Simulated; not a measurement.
# Be2Ge (model cell, started as cuprite): a soft mode frozen in

Wanted: the energy along a soft mode of Be2Ge (model cell, started as cuprite) and the structure at the end.

Calculated with an electronic-structure code; DFT LDA, scalar-relativistic, plane waves, PAW.

The structure was built from a prototype and need not be the compound's stable phase.

In doubt: the program warns that the response may not be converged on this k-mesh (step 2), which bears on the force constants and all frequencies.

### Step 1. The starting structure

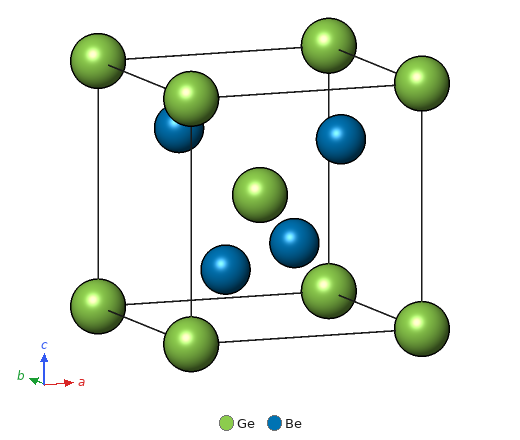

Start, viewed slightly off an axis; germanium green, beryllium blue. Some periodic images of atoms are drawn too.

As a file:

```cif
data_structure
_symmetry_space_group_name_H-M 'Pn-3m:1'
_symmetry_Int_Tables_number 224
_cell_length_a 4.8996
_cell_length_b 4.8996
_cell_length_c 4.8996
_cell_angle_alpha 90.000
_cell_angle_beta 90.000
_cell_angle_gamma 90.000
_cell_volume 117.62
loop_
_atom_site_label
_atom_site_type_symbol
_atom_site_symmetry_multiplicity
_atom_site_Wyckoff_symbol
_atom_site_fract_x
_atom_site_fract_y
_atom_site_fract_z
_atom_site_occupancy
Ge1 Ge 2 a 0.00000 0.00000 0.00000 1
Be1 Be 4 b 0.25000 0.25000 0.25000 1
```

### Step 2. The dispersion

The cell comes from relaxations at this level that are not shown. Stability and thermal properties need the whole zone. Linear response on a 2×2×2 q mesh gives force constants as far as a supercell of that size would.

The input, input.yaml:

```yaml
crystal:
  lattice:
    - [4.8996017328, 0.0, 0.0]
    - [0.0, 4.8996017328, 0.0]
    - [0.0, 0.0, 4.8996017328]
  atoms:
    - { symbol: Ge, position: [0.0, 0.0, 0.0] }
    - { symbol: Ge, position: [0.5, 0.5, 0.5] }
    - { symbol: Be, position: [0.25, 0.25, 0.25] }
    - { symbol: Be, position: [0.75, 0.75, 0.25] }
    - { symbol: Be, position: [0.75, 0.25, 0.75] }
    - { symbol: Be, position: [0.25, 0.75, 0.75] }
kpoints:
  mp_grid: { grid: [6, 6, 6] }
hamiltonian:
  xc: lda
scf:
  occupations: { method: fixed }
output:
  eigenvalues: true
phonons:
  method: dfpt
  dielectric: true
  rigid_motions: translations
  raman: true
  qmesh: [2, 2, 2]
  temperatures: { t_max: 1000, t_step: 50 }
  qpath:
    path:
      - [[0.0, 0.0, 0.0], [0.0, 0.5, 0.0], [0.5, 0.5, 0.0], [0.0, 0.0, 0.0], [0.5, 0.5, 0.5], [0.0, 0.5, 0.0]]
      - [[0.5, 0.5, 0.5], [0.5, 0.5, 0.0]]
    npoints: 10
```

On the command line:

```sh
$ dft run input.yaml --threads 8 --pin off --max-ram 14336MiB --backend cpu --events-out ev --progress --plain --runs-dir out
```

Numbers of over 12 decimals in the logs are rounded to 6 here.

Output:

```text
Warning: phonons: the dynamical matrix that this run interpolates holds no multipole term above the dipole-dipole one, and a site of this crystal is no centre of inversion, so its interpolated transverse optical and acoustic branches and sound speeds can stay off near Gamma, and the density of states and the thermodynamics with them. What a run solves at a wave vector of phonons.qpoints, Gamma apart, where the deck admits one, is free of this, and under fd what a larger phonons.supercell samples
Engine: dft, aarch64-unknown-linux-gnu
Pseudopotentials: kind: paw
Pseudopotential: Ge, paw, valence charge 14, recommended cutoff 420 eV (normal), Ge.paw
Pseudopotential: Be, paw, valence charge 2, recommended cutoff 420 eV (normal), Be.paw
Functional definition: SPW92
  exchange = slater_x
  correlation = pw_c
Crystal: 6 atoms, lattice volume = 117.620 Å³
Basis set: ecut = 420 eV, 2325 PW (Γ), exchange–correlation on 72×72×72 points (8 copies of the dense FFT grid, shifted against one another)
Bands: 24, of which v1, the nominal top of the filled ones, is band 18 counted from 1 (17 counted from 0)
Symmetry: 48 space group operations
k-points: 68 of 216 (irreducible under 2 space group operations, time reversal used)
Non-local potential: Ge, projectors of the file, l = 0: 2, l = 1: 2, l = 2: 3, l = 3: 1
Non-local potential: Be, projectors of the file, l = 0: 2, l = 1: 2, l = 2: 1
PAW form: soft (Blöchl's): semilocal exchange-correlation on the pseudo side does not see the compensation charge
PAW frozen core: Ge, regenerated for the run's functional, and the local potential with it (the file was generated under x = pbe(κ = 0.804, μ = 0.219515), c = pbe(β = 0.066725))
PAW frozen core: Be, regenerated for the run's functional, and the local potential with it (the file was generated under x = pbe(κ = 0.804, μ = 0.219515), c = pbe(β = 0.066725))
PAW one-centre angular grid: Ge, 590 points (default); XC on 64 Gauss nodes
PAW one-centre angular grid: Be, 110 points (default); XC on 64 Gauss nodes
Initial density: superposition of atomic densities (neutral atoms: chi_scale 0, normalization atom), corrected by the library's trained network
Initial wavefunctions: pseudopotential atomic-orbital guess
Functional: x = slater, c = lda
SCF iter   1: F=—  HF=-8778.650834 eV  |F-HF|=—  |Δ(HF+E_count)|=         —  Δρ=2.74e-3  dr2=1.12e-2  ethr=1.77e-3  ⟨swp⟩=4.7  Hψ=6617  notcnv=0  defer=203
preconditioner: auto → Resta (q_TF=auto, 2.240 Å⁻¹)  ε∞=5.3  [insulator: Δε(μ)=0.472 eV  Ē_g=6.568 eV  n_scr=26 (ndim 8)  ℏωp=13.7 eV  f_vac=0.000  ε∞_Penn≈5.3]
SCF iter   2: F=—  HF=-8778.643305 eV  |F-HF|=—  |Δ(HF+E_count)|=   7.53e-3  Δρ=1.48e-3  dr2=3.20e-3  ethr=3.12e-5  ⟨swp⟩=3.0  Hψ=3507  notcnv=0  defer=266
SCF iter   3: F=—  HF=-8778.642340 eV  |F-HF|=—  |Δ(HF+E_count)|=   9.65e-4  Δρ=4.03e-4  dr2=1.03e-4  ethr=8.89e-6  ⟨swp⟩=3.0  Hψ=2889  notcnv=0  defer=266
SCF iter   4: F=—  HF=-8778.642305 eV  |F-HF|=—  |Δ(HF+E_count)|=   3.46e-5  Δρ=1.12e-4  dr2=1.79e-5  ethr=2.85e-7  ⟨swp⟩=2.0  Hψ=2693  notcnv=0  defer=138
SCF iter   5: F=—  HF=-8778.642287 eV  |F-HF|=—  |Δ(HF+E_count)|=   1.78e-5  Δρ=4.39e-5  dr2=3.23e-6  ethr=4.96e-8  ⟨swp⟩=2.0  Hψ=2744  notcnv=0  defer=111
SCF iter   6: F=—  HF=-8778.642288 eV  |F-HF|=—  |Δ(HF+E_count)|=   8.77e-7  Δρ=1.92e-5  dr2=5.21e-7  ethr=8.98e-9  ⟨swp⟩=1.0  Hψ=1524  notcnv=0  defer=111
SCF iter   7: F=—  HF=-8778.642288 eV  |F-HF|=—  |Δ(HF+E_count)|=   9.48e-8  Δρ=7.34e-6  dr2=3.85e-8  ethr=1.45e-9  ⟨swp⟩=2.0  Hψ=2203  notcnv=0  defer=111
SCF iter   8: F=—  HF=-8778.642288 eV  |F-HF|=—  |Δ(HF+E_count)|=   1.64e-8  Δρ=2.40e-6  dr2=3.07e-9  ethr=1.07e-10  ⟨swp⟩=2.0  Hψ=2203  notcnv=0  defer=111
SCF iter   9: F=-8778.642288 eV  HF=-8778.642288 eV  |F-HF|=8.00e-11  |Δ(HF+E_count)|=   1.68e-9  Δρ=3.11e-7  dr2=5.40e-11  ethr=1.00e-12  ⟨swp⟩=10.3  Hψ=10785  notcnv=0
SCF 1 converged in 9 iterations: F = -8778.642288 eV  dr2 = 5.40e-11
  greatest PAW one-centre occupation: 0.998 electrons in one spin orbital (limit 2), on the Ge atom at site 1 (counted from 0), in its partial waves of l = 2
DFPT response loops at Γ: preconditioner auto → Resta (q_TF=auto, 2.240 Å⁻¹)  ε∞=11.7 (no band partly filled); β = 1.00, the filter's whole step (`scf.mixing.beta` (0.50) is not read by the response loops at its default; to damp them type it under 1.00, their step now; it binds the ground state too); Broyden in place of MSR1
── the response to a field inside a basis, on 8×8×8 k-points: an SCF that follows is theirs, and a resumed run solves both again ──
Bands: 19, of which v1, the nominal top of the filled ones, is band 18 counted from 1 (17 counted from 0)
k-points: 20
Initial density: handed on by an earlier stage of this run
Initial wavefunctions: pseudopotential atomic-orbital guess (no wavefunctions were taken with the density)
Eigensolver: Dense (20 Hₖ)
SCF iter   1: F=—  HF=-8778.637850 eV  |F-HF|=—  |Δ(HF+E_count)|=         —  Δρ=7.55e-5  dr2=2.61e-6  ethr=1.00e-1
preconditioner: auto → Resta (q_TF=auto, 2.240 Å⁻¹)  ε∞=8.4  [insulator: Δε(μ)=0.517 eV  Ē_g=5.050 eV  n_scr=26 (ndim 8)  ℏωp=13.7 eV  f_vac=0.000  ε∞_Penn≈8.4]
SCF iter   2: F=—  HF=-8778.637847 eV  |F-HF|=—  |Δ(HF+E_count)|=   2.39e-6  Δρ=7.04e-5  dr2=2.68e-6  ethr=7.24e-9
SCF iter   3: F=—  HF=-8778.637847 eV  |F-HF|=—  |Δ(HF+E_count)|=   6.96e-9  Δρ=2.02e-5  dr2=2.59e-7  ethr=7.24e-9
SCF iter   4: F=—  HF=-8778.637847 eV  |F-HF|=—  |Δ(HF+E_count)|=   2.04e-7  Δρ=3.02e-6  dr2=1.10e-8  ethr=7.18e-10
SCF iter   5: F=—  HF=-8778.637847 eV  |F-HF|=—  |Δ(HF+E_count)|=   9.29e-9  Δρ=5.85e-7  dr2=5.65e-10  ethr=3.06e-11
SCF iter   6: F=-8778.637847 eV  HF=-8778.637847 eV  |F-HF|=3.64e-12  |Δ(HF+E_count)|=  1.06e-10  Δρ=1.00e-7  dr2=1.38e-11  ethr=1.57e-12
SCF 1 converged in 6 iterations: F = -8778.637847 eV  dr2 = 1.38e-11
  greatest PAW one-centre occupation: 0.998 electrons in one spin orbital (limit 2), on the Ge atom at site 0 (counted from 0), in its partial waves of l = 2
DFPT response loops at Γ: preconditioner auto → Resta (q_TF=auto, 2.240 Å⁻¹)  ε∞=10.8 (no band partly filled); β = 1.00, the filter's whole step (`scf.mixing.beta` (0.50) is not read by the response loops at its default; to damp them type it under 1.00, their step now; it binds the ground state too); Broyden in place of MSR1
DFPT response loops at Γ: mixed as the last ones told, above
[...]
k-point 0: bands = [... 14 lower, 1.3017, 2.8416, 2.8416, 2.8416, 3.2780, 3.2780, 5.7191, 7.6147, ... 2 higher]
  k-point 1: bands = [... 14 lower, 1.3973, 2.2352, 2.7586, 2.7586, 3.4364, 4.1859, 6.4508, 6.9061, ... 2 higher]
  k-point 2: bands = [... 14 lower, 1.6626, 1.6626, 2.5031, 2.5031, 3.9085, 5.7242, 5.8137, 7.1533, ... 2 higher]
  k-point 67: bands = [... 14 lower, 0.5633, 0.6310, 0.6310, 0.6310, 6.4757, 6.4757, 6.4757, 9.0290, ... 2 higher]
--- Phonons (Γ-DFPT): 2 representative perturbations + reference, on 68 of 216 k-points (Σ response iterations 6) ---
  k mesh reduced under 2 symmetry operations, with k and −k counted as one. Each operation leaves every solved perturbation unchanged. A smaller set is not considered because the run solves the response to a homogeneous field
  ASR residual: 1.007e-4 → 0.000e0 eV/Å²; symmetrization residual: 2.589e-6 eV/Å²
  ASR residual per site (eV/Å²): 1.01e-4 1.01e-4 2.43e-5 2.43e-5 2.43e-5 2.43e-5
  Γ frequencies (cm⁻¹): -75.97 -75.97 -75.97 -63.19 -63.19 -63.19 0.00 0.00 0.00 196.97 196.97 196.97 295.35 295.35 725.45 734.01 734.01 734.01
  ε∞ (high-frequency dielectric tensor):
       11.417623    -0.000000     0.000000
       -0.000000    11.417623     0.000000
        0.000000     0.000000    11.417623
  softest optical mode at Γ: -75.97 cm⁻¹; the repairs (sum rule, projections) moved no ω² at Γ by more than (1.70 cm⁻¹)²
  Born effective charges Z* (e; rows j = field, columns β = displacement):
    site 0:
        -2.54552   -0.00000   -0.00000
        -0.00000   -2.54552   -0.00000
         0.00000    0.00000   -2.54552
    site 1:
        -2.54552   -0.00000   -0.00000
        -0.00000   -2.54552   -0.00000
        -0.00000    0.00000   -2.54552
    site 2:
         1.27276    0.45797    0.45797
         0.45797    1.27276    0.45797
         0.45797    0.45797    1.27276
    site 3:
         1.27276    0.45797   -0.45797
         0.45797    1.27276   -0.45797
        -0.45797   -0.45797    1.27276
    site 4:
         1.27276   -0.45797    0.45797
        -0.45797    1.27276   -0.45797
         0.45797   -0.45797    1.27276
    site 5:
         1.27276   -0.45797   -0.45797
        -0.45797    1.27276    0.45797
        -0.45797    0.45797    1.27276
  Z* charge neutrality: 9.448e-4 e pre-enforcement
  solved inside a basis spanned on kpoints, on 8×8×8 k-points transformed towards the longest dipole: ε∞ is read to err by 4.6e-2, Z* by 1.9e-2 e (field_mesh: kpoints solves on kpoints); Z* is corrected for what the basis lacks
  Raman tensors (in the event stream and the table raman_tensors.tsv): an entry may err by 8.2e-1 Å², one of the second-order susceptibility by 1.1e-18 pm/V (basis, points and sum rule); their sum over the sites missed zero by 1.776e-15 Å² ahead of its enforcement
  optical modes at Γ without the LO–TO term, one row a degenerate level:
      ω (cm⁻¹)  modes    IR ((D/Å)²/amu)  static Raman (Å⁴/amu)  depolarisation
        -75.97      3             0.0000                 0.0000               —
        -63.19      3            16.4304                 0.0000               —
        196.97      3             0.0000               308.0227           0.750
        295.35      2             0.0000                 0.0000               —
        725.45      1             0.0000                 0.0000               —
        734.01      3            58.5681                 0.0000               —
  optical modes at Γ + LO–TO along q̂ = [1.0000, 0.0000, 0.0000]:
      ω (cm⁻¹)  modes    IR ((D/Å)²/amu)  static Raman (Å⁴/amu)  depolarisation
        -75.97      3             0.0000                 0.0000               —
        -63.19      2            10.9536                 0.0000               —
         65.02      1             4.8886                 0.0000               —
        196.97      3             0.0000               308.0227           0.750
        295.35      2             0.0000                 0.0000               —
        725.45      1             0.0000                 0.0000               —
        734.01      2            39.0454                 0.0000               —
        755.15      1            20.1109                 0.0000               —
  optical modes at Γ + LO–TO along q̂ = [0.0000, 1.0000, 0.0000]:
      ω (cm⁻¹)  modes    IR ((D/Å)²/amu)  static Raman (Å⁴/amu)  depolarisation
        -75.97      3             0.0000                 0.0000               —
        -63.19      2            10.9536                 0.0000               —
         65.02      1             4.8886                 0.0000               —
        196.97      3             0.0000               308.0227           0.750
        295.35      2             0.0000                 0.0000               —
        725.45      1             0.0000                 0.0000               —
        734.01      2            39.0454                 0.0000               —
        755.15      1            20.1109                 0.0000               —
  optical modes at Γ + LO–TO along q̂ = [0.0000, 0.0000, 1.0000]:
      ω (cm⁻¹)  modes    IR ((D/Å)²/amu)  static Raman (Å⁴/amu)  depolarisation
        -75.97      3             0.0000                 0.0000               —
        -63.19      2            10.9536                 0.0000               —
         65.02      1             4.8886                 0.0000               —
        196.97      3             0.0000               308.0227           0.750
        295.35      2             0.0000                 0.0000               —
        725.45      1             0.0000                 0.0000               —
        734.01      2            39.0454                 0.0000               —
        755.15      1            20.1109                 0.0000               —
--- Phonons (arbitrary-q DFPT): 4 irreducible q on the 2×2×2 mesh ---
  q = [0.0000, 0.0000, 0.0000] (star 1, of the zone-centre solve; hermiticity 3.83e-7, symmetrization 1.83e-7): -75.97 -75.97 -75.97 -63.19 -63.19 -63.19 -0.00 0.00 0.00 196.97 196.97 196.97 295.35 295.35 725.45 734.01 734.01 734.01
  q = [0.0000, 0.0000, -0.5000] (star 3, 4 solved perturbations in 284 linear systems a pass and spin channel, the states on 112 of 216 k-point pairs; hermiticity 1.25e-7, symmetrization 6.45e-13): -61.68 -61.68 -33.16 -33.16 61.26 61.26 125.49 125.49 151.72 151.72 180.69 180.69 199.38 199.38 735.02 735.02 738.76 738.76
  q = [0.0000, -0.5000, -0.5000] (star 3, 4 solved perturbations in 284 linear systems a pass and spin channel, the states on 112 of 216 k-point pairs; hermiticity 2.06e-7, symmetrization 1.52e-13): -70.27 -70.27 -38.27 -38.27 58.87 58.87 73.67 73.67 133.03 133.03 210.65 210.65 211.20 211.20 736.32 736.32 744.79 744.79
  q = [-0.5000, -0.5000, -0.5000] (star 1, 2 solved perturbations in 108 linear systems a pass and spin channel, the states on 68 of 216 k-point pairs; hermiticity 1.37e-7, symmetrization 1.01e-12): -69.44 -69.44 -69.44 -33.76 -33.76 -33.76 109.26 109.26 112.58 112.58 112.58 197.88 197.88 197.88 720.98 738.34 738.34 738.34
  sum rule: each row above includes the acoustic sum rule's correction from the zone centre's row sums; it moved no ω² by more than (1.21 cm⁻¹)²
  mesh force constants: q→R imaginary residual 1.97e-17; ASR residual 1.007e-4 → 0.000e0 eV/Å²; symmetrization residual 8.882e-15 eV/Å²
  interpolated dispersion: 63 rows × 18 modes
  density of states and harmonic sums: on the 14×14×14 q-mesh, interpolated from the force constants of a 2×2×2 supercell (with the dipole–dipole term)
  largest difference from the sums on the solved wave vectors: F 2.31e-1 eV, S 2.93e-4 and C_V 6.21e-5 eV/K
  zero-point energy: 0.267356 eV/cell   skipped modes (ω ≤ 0): 516, of them read as no rigid motion or as one in doubt: 513 (4.153e0 modes/cell left out, lowest -94.90 cm⁻¹)   left out of the sums: 2.31e-1 of the cell's modes: C_V's classical limit lies that fraction below 3 k_B per atom; for a crystal, a wire or a layer, F and S can be off by more, and a phonons.interpolated_qmesh denser along its periods is the remedy for the sampling
[key lines of the parts left out:]
SCF converged after 9 iterations
Free energy (F): -8778.642288 eV
Fermi energy:    2.841594 eV
```

Wall time 96 s (8 threads of Arm Neoverse V2, shared host); peak memory 2.2 GiB; 11 min of CPU time.

In the SCF lines HF is the Harris–Foulkes energy and dr2 the Hartree energy of the density residual, in eV; the loop may stop once dr2 is under the threshold and the program's other checks hold. Hψ counts applications of the Hamiltonian.

Numbers from this step:

```yaml
gap_on_the_k_mesh: 0.4364 eV
volume_per_atom: 19.60 Å³
sum_rule_residual_before_enforcement: 1.01e-4 eV/Å²
miss_of_the_charge_sum_rule: 9.45e-4 e
estimated_error_of_the_dielectric_tensor: 0.04578
estimated_error_of_the_born_charges: 0.01894 e
lowest_frequency_on_the_path: -95.12 cm⁻¹
point_group: m-3m
highest_frequency_on_the_path_or_at_a_solved_wavevector: 755.2 cm⁻¹
highest_optical_mode_at_the_zone_centre_no_lo_to_term: 734.0 cm⁻¹
lowest_optical_zone_centre_mode: -75.97 cm⁻¹
mean_high_frequency_dielectric_constant: 11.42
largest_born_charge_third_of_the_trace: -2.546 e
top_of_the_zone_centre_spectrum_with_the_field: 755.1 cm⁻¹
lowest_mode_on_the_q_mesh_acoustic_modes_at_gamma_apart: -75.97 cm⁻¹
```

Frequencies (cm⁻¹) solved at each irreducible wavevector; negative means imaginary. Frequencies by wavevector, by row:

| q in reciprocal lattice units | star | mode 1 | mode 2 | mode 3 | mode 4 | mode 16 | mode 17 | mode 18 |
| --- | --- | --- | --- | --- | --- | --- | --- | --- |
| 0 0 0 | 1 | -76 | -76 | -76 | -63.2 | 734 | 734 | 734 |
| 0 0 -0.5 | 3 | -61.7 | -61.7 | -33.2 | -33.2 | 735 | 738.8 | 738.8 |
| 0 -0.5 -0.5 | 3 | -70.3 | -70.3 | -38.3 | -38.3 | 736.3 | 744.8 | 744.8 |
| -0.5 -0.5 -0.5 | 1 | -69.4 | -69.4 | -69.4 | -33.8 | 738.3 | 738.3 | 738.3 |

Interpolated from a 2×2×2 q mesh, with the LO-TO term (at Γ the limit along the path; where Γ stands inside the path, tables give the limit on arrival). Phonon branches along the path, in cm⁻¹:

| point | branch 1 | branch 2 | branch 3 | branch 4 | branch 15 | branch 16 | branch 17 | branch 18 |
| --- | --- | --- | --- | --- | --- | --- | --- | --- |
| Γ | -76 | -76 | -76 | -63 | 725 | 734 | 734 | 755 |
| X | -62 | -62 | -33 | -33 | 735 | 735 | 739 | 739 |
| M | -70 | -70 | -38 | -38 | 736 | 736 | 745 | 745 |
| Γ | -76 | -76 | -76 | -63 | 725 | 734 | 734 | 755 |
| R | -69 | -69 | -69 | -34 | 721 | 738 | 738 | 738 |
| X | -62 | -62 | -33 | -33 | 735 | 735 | 739 | 739 |
| jump to R | -69 | -69 | -69 | -34 | 721 | 738 | 738 | 738 |
| M | -70 | -70 | -38 | -38 | 736 | 736 | 745 | 745 |

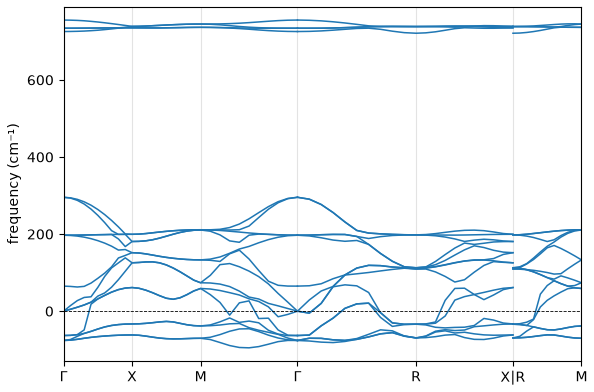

Phonon branches along the path.

Symmetry leaves 4 wavevectors to solve. The lowest mode among them, the acoustic zeros apart, lies at Γ and is imaginary, 76.0i cm⁻¹, so the energy falls along it. Between them the interpolated path dips to 95i cm⁻¹.

The log warns of the k mesh: “the force constants stand on the 6×6×6 k-mesh, whose period is 10.48 times the interband length at k = (0.0000, 0.0000, 0.0000), direct gap 0.436 eV, under 14: take them and everything formed from them as unconverged”.

### Step 3. The mode frozen in, largest atomic shift 0 Å

The mode followed lies at Γ with frequency 76.0i cm⁻¹ and is 3-fold degenerate, the softest among the wavevectors solved. At small amplitude the distorted cell has space group no. 118 by a symmetry search on the positions. The undistorted cell that holds it gives the zero of energy on the same k mesh.

input.yaml, the sections that differ from step 2:

```yaml
scf:
  occupations: { method: gaussian, width: 0.02 }
output:
  forces: true
  stress: true
  eigenvalues: true
# crystal, kpoints, hamiltonian: as in step 2
# phonons: removed
```

Output:

```text
[...]
Crystal: 6 atoms, lattice volume = 117.620 Å³
Basis set: ecut = 420 eV, 2325 PW (Γ)
Bands: 24, of which v1, the nominal top of the filled ones, is band 18 counted from 1 (17 counted from 0)
Symmetry: 48 space group operations
[...]
k-points: 20 of 216
[...]
k-point 0: bands = [... 14 lower, 1.3016, 2.8416, 2.8416, 2.8416, 3.2780, 3.2780, 5.7191, 7.6147, ... 1 higher]
  k-point 1: bands = [... 14 lower, 1.3973, 2.2352, 2.7586, 2.7586, 3.4364, 4.1859, 6.4508, 6.9061, ... 1 higher]
  k-point 2: bands = [... 14 lower, 1.6626, 1.6626, 2.5031, 2.5031, 3.9085, 5.7242, 5.8137, 7.1533, ... 1 higher]
  k-point 19: bands = [... 14 lower, 0.5633, 0.6310, 0.6310, 0.6310, 6.4757, 6.4757, 6.4757, 9.0290, ... 1 higher]
[key lines of the parts left out:]
SCF converged after 7 iterations
Free energy (F): -8778.642281 eV
Fermi energy:    3.059971 eV
P = ⅓ Tr σ = 0.0001 GPa (0.001 kbar)
```

It took 1.1 s on 8 threads; peak memory 0.46 GiB.

This step gave:

```yaml
pressure: 1.00e-4 GPa
energy_from_the_undistorted_cell: 0 meV/atom
```

At this level the gap is 0.44 eV on the k-mesh of the self-consistent run, which can miss the band edges.

[end of part 1 of 3]

[Logs are printed without paths, hosts, clocks, repeated set-up lines and the standing remarks that a program may print on its own settings, such as how far it seeks lower states.]

[Hosts, paths, dates, database ids (printed as entryN), source tags and the programs' standing remarks are cut or masked in the printed files.]
